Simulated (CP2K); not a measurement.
# MoO3 (SMILES [O]=[Mo](=[O])=[O]): GFN2-xTB

Aim: the energy change on altering one bond length of MoO3 at GFN2-xTB, from 2 runs. 

Program for the calculation: CP2K 2026.2.

15 further runs of the same task are left out: 12 that didn't finish, 3 set aside as unsound or not needed.

**1. The structure to begin with**

The species is MoO3 (4 atoms), meant as a singlet with charge 0. SMILES: `[O]=[Mo](=[O])=[O]`. The shape is that of a PBE0-D4/def2-TZVP optimisation.

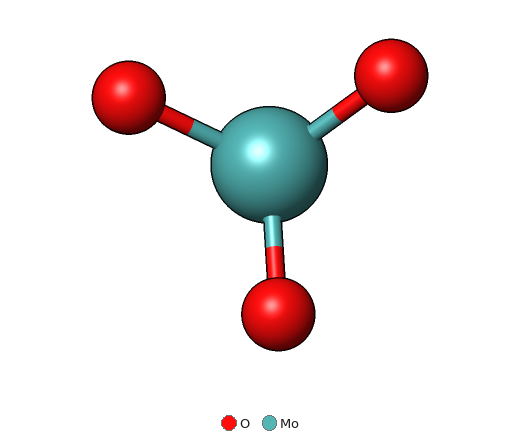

Viewed from a chosen angle; oxygen red, molybdenum teal.

**2. A single-point energy at GFN2-xTB**

The input, job.inp:

```
&GLOBAL
    PROJECT_NAME job
    RUN_TYPE ENERGY
    PRINT_LEVEL MEDIUM
&END GLOBAL

&FORCE_EVAL
    METHOD Quickstep
    &DFT
        ! Quickstep
        &QS
            METHOD XTB
            EPS_DEFAULT 1.0E-10
            &XTB
                GFN_TYPE TBLITE
                &TBLITE
                    METHOD GFN2
                &END TBLITE
                CHECK_ATOMIC_CHARGES F
            &END XTB
        &END QS
        &POISSON
            PERIODIC NONE
            POISSON_SOLVER ANALYTIC
        &END POISSON
        ! self-consistent field
        &SCF
            SCF_GUESS ATOMIC
            EPS_SCF 1.0E-06
            MAX_SCF 150
            ADDED_MOS 2
            &DIAGONALIZATION
                ALGORITHM STANDARD
            &END DIAGONALIZATION
            &MIXING
                METHOD DIRECT_P_MIXING
                ALPHA 0.4
            &END MIXING
            &SMEAR ON
                METHOD FERMI_DIRAC
                ELECTRONIC_TEMPERATURE [K] 300
            &END SMEAR
        &END SCF
        ! extra output
        &PRINT
            &MOMENTS
                PERIODIC F
                REFERENCE COM
                MAX_MOMENT 1
            &END MOMENTS
            &MO ON
                ENERGIES T
                OCCUPATION_NUMBERS T
                NDIGITS 6
                &EACH
                    QS_SCF 0
                &END EACH
                ADD_LAST NUMERIC
            &END MO
            &HIRSHFELD OFF
            &END HIRSHFELD
        &END PRINT
    &END DFT
    ! atoms, cell and kinds
    &SUBSYS
        &CELL
            ABC 10.5 9.6 10.4
            PERIODIC NONE
        &END CELL
        &COORD
            O     -0.968000    -0.149800     1.262500
            Mo    -0.138100    -0.336500    -0.200300
            O      1.507000    -0.607600     0.088800
            O     -0.345200     1.033600    -1.171400
        &END COORD
        &TOPOLOGY
            &CENTER_COORDINATES
            &END CENTER_COORDINATES
        &END TOPOLOGY
    &END SUBSYS
&END FORCE_EVAL
```

Run with:

```console
$ OMP_NUM_THREADS=1 cp2k.psmp job.inp > job.out
```

What it wrote:

```text
CP2K| version string:                                       CP2K version 2026.2
[...]
 GLOBAL| Method name                                                        CP2K
[...]
 GLOBAL| Run type                                                         ENERGY
[...]
                             - Atoms:                                          4
[...]
                             - Spherical basis functions:                     21
[...]
 Number of electrons:                                                         24
[...]
  *** SCF run converged in    52 steps ***
[...]
  Fermi energy:                                                -0.42805219190388
[...]
 TB_DIPOLE| Moment [Debye]         -0.69731239      -1.47440713      -0.89533654
 TB_DIPOLE| Derivative [a.u.]       0.00000000       0.00000000       0.00000000
[...]
 ENERGY| Total FORCE_EVAL ( QS ) energy [hartree]            -13.338587951604236
[...]
```

Run time: 0.32 s. Hardware: 1 thread of Arm Neoverse V1, shared host.

**3. The distorted shape at the same level**

The input, qs.inp:

```
&global
    project_name qs
    run_type ENERGY
    print_level MEDIUM
&end global
&force_eval
    method QUICKSTEP
    &dft
        &qs
            method XTB
            eps_default 1.0E-10
            &xtb
                gfn_type TBLITE
                &tblite
                    method GFN2
                &end tblite
                check_atomic_charges F
            &end xtb
        &end qs
        ! no periodic images
        &poisson
            periodic NONE
            poisson_solver ANALYTIC
        &end poisson
        ! SCF settings
        &scf
            scf_guess ATOMIC
            eps_scf 1.0E-06
            max_scf 250
            added_mos 8
            eps_diis 1.0E-04
            &diagonalization
                algorithm STANDARD
            &end diagonalization
            &mixing
                method DIRECT_P_MIXING
                alpha 0.4
            &end mixing
            &smear ON
                method FERMI_DIRAC
                electronic_temperature [K] 1000
            &end smear
        &end scf
        ! extra output
        &print
            &moments
                periodic F
                reference COM
                max_moment 1
            &end moments
            &mo ON
                energies T
                occupation_numbers T
                ndigits 6
                &each
                    qs_scf 0
                &end each
                add_last NUMERIC
            &end mo
            &hirshfeld OFF
            &end hirshfeld
        &end print
    &end dft
    &subsys
        ! box in angstrom
        &cell
            abc 11.8 9.9 10.4
            periodic NONE
        &end cell
        &coord
            O     -2.284080     0.067080     1.031220
            Mo    -1.454180    -0.119620    -0.431580
            O      1.507000    -0.607600     0.088800
            O     -1.661280     1.250480    -1.402680
        &end coord
        &topology
            &center_coordinates
            &end center_coordinates
        &end topology
    &end subsys
&end force_eval
```

Run with:

```console
$ OMP_NUM_THREADS=1 cp2k.psmp -i qs.inp -o qs.out
```

What it wrote:

```text
CP2K| version string:                                       CP2K version 2026.2
[...]
 GLOBAL| Method name                                                        CP2K
[...]
 GLOBAL| Run type                                                         ENERGY
[...]
                             - Atoms:                                          4
[...]
                             - Spherical basis functions:                     21
[...]
 Number of electrons:                                                         24
[...]
  *** SCF run converged in   140 steps ***
[...]
  Fermi energy:                                                -0.45960227914357
[...]
 TB_DIPOLE| Moment [Debye]         -2.83958404       0.02662539      -0.71358446
 TB_DIPOLE| Derivative [a.u.]       0.00000000       0.00000000       0.00000000
[...]
 ENERGY| Total FORCE_EVAL ( QS ) energy [hartree]            -12.928942104483937
[...]
```

Wall time 0.46 s (1 thread of Arm Neoverse V1, shared host).

**4. Summary of results**

At GFN2-xTB:

| quantity | value |
| --- | --- |
| first shape: total energy | -13.33859 Eh |
| first shape: dipole moment (from atomic charges alone) | 1.86 D |
| first shape: HOMO energy | -12.80 eV |
| first shape: LUMO energy | -10.75 eV |
| first shape: HOMO–LUMO gap | 2.05 eV |
| distorted shape: total energy | -12.92894 Eh |
| distorted shape: dipole moment (from atomic charges alone) | 2.93 D |
| distorted shape: HOMO energy | -12.84 eV |
| distorted shape: LUMO energy | -12.22 eV |
| distorted shape: HOMO–LUMO gap | 0.63 eV |
| energy change with the Mo2–O3 bond stretched from 1.692 to 3.046 Å | 11.147 eV |

With the Mo2–O3 bond stretched from 1.692 to 3.046 Å the energy rises by 11.15 eV (257 kcal/mol). The first shape isn't relaxed at this level, so the change isn't measured from a minimum. A restricted reference can't describe the breaking bond well at this length. The dipole (first shape) comes from point charges on the atoms alone, without atomic dipoles, so it is partial. The dipole (distorted shape) comes from point charges on the atoms alone, without atomic dipoles, so it is partial.
